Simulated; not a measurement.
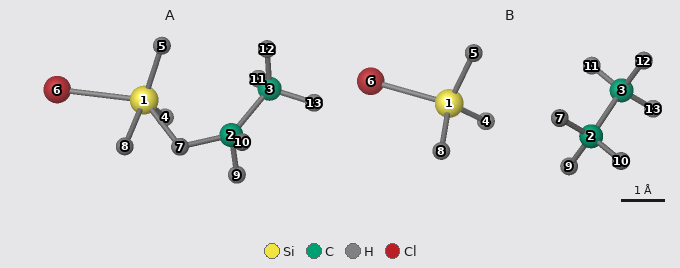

Two geometries of C2H9ClSi (started from a transition state, displaced along its imaginary mode), drawn at one scale. One is the start of a relaxation, the other its converged end. A ball-and-stick model, seen at a tilt.

Theory: RKS PBE0-D4/def2-TZVP. Set-up: force threshold 0.005 eV/Å; at most 200 steps.

Which of the two is the end point?

Answer. Structure B is the relaxed one. The largest move after the best rigid fit is that of H7, 1.39 Å. By element the largest moves are H 1.39 Å, Cl 0.89 Å, Si 0.89 Å, C 0.57 Å. Near-neighbour distances that change, for instance: Si1–H7 1.597 → 3.240 Å, Si1–C2 2.279 → 3.636 Å, C2–H7 1.255 → 1.094 Å, Si1–H8 1.539 → 1.480 Å. Bonds break, among them: Si1–H7 (1.60 → 3.24 Å). Among the angles between lasting bonds that change: C3–C2–H7 142.0° → 111.5°, Cl6–Si1–H8 86.4° → 108.4°, H7–C2–H9 91.0° → 107.9°. Over 33 accepted moves (38 points after the start) the energy falls by 54.6 kcal/mol. Largest force component: 2.3 eV/Å at the start, 0.004 eV/Å at the end. The line search rejected the trial steps at points 7, 13, 18, 20, 23 of the run, counted from 0. The forces were under the threshold at step 17 (counted from 0), but the run went on from there.

Time and hardware: the PBE0-D4/def2-TZVP run behind this (13 atoms in its input) took 36 s of wall time on 8 threads of Intel Xeon 6975P-C. Command: `dft run in.yaml --threads 8 --pin off --events-out ev --progress --plain --max-ram 19148MiB`. The host was shared, and the program was a development build.
